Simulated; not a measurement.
# Vibrational modes of W₂N

A single layer of W₂N with a hexagonal cell, 2.9 Å from its lowest to its highest nuclei, with a = 2.780 Å in the plane. Drawn are two of the zone-centre modes. The arrows give direction and relative size of each atom's displacement. Modes computed with PBE by linear response (a plane-wave cutoff of 420 eV and 18 × 18 × 1 k-points).

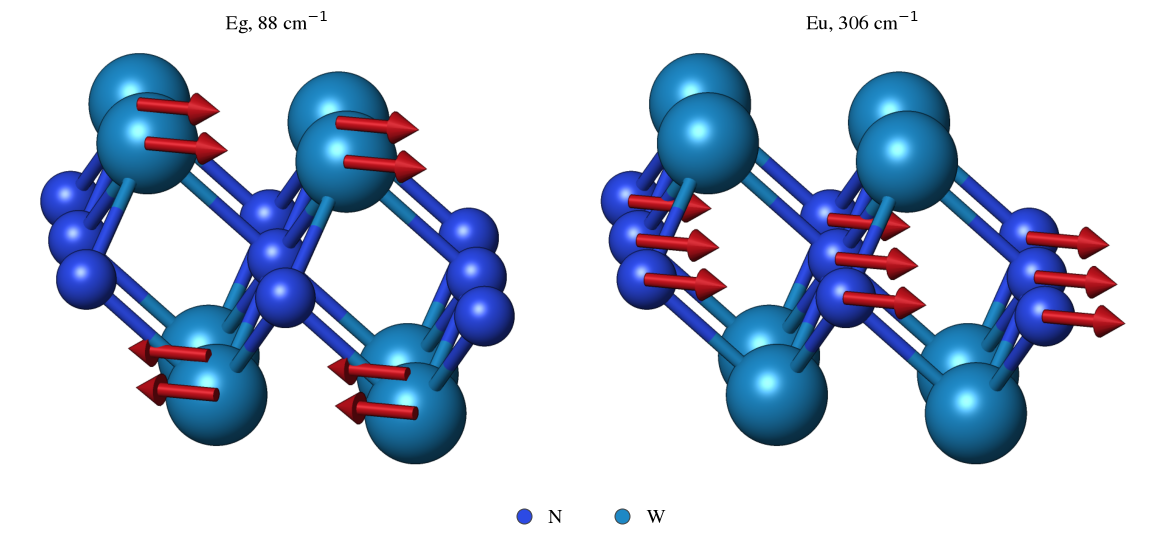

- The Eg mode at 88 cm⁻¹ is twofold, so the motion can also point elsewhere; in it only W atoms move.
- The Eu mode at 306 cm⁻¹ is twofold, so the motion can also point elsewhere; in it N has 96 % of the kinetic energy.

Run time: 91 s on 4 threads of Arm Neoverse V1, shared host (DFPT phonons, PBE, W2N, 3 atoms, k-mesh 18×18×1, cutoff 420 eV).
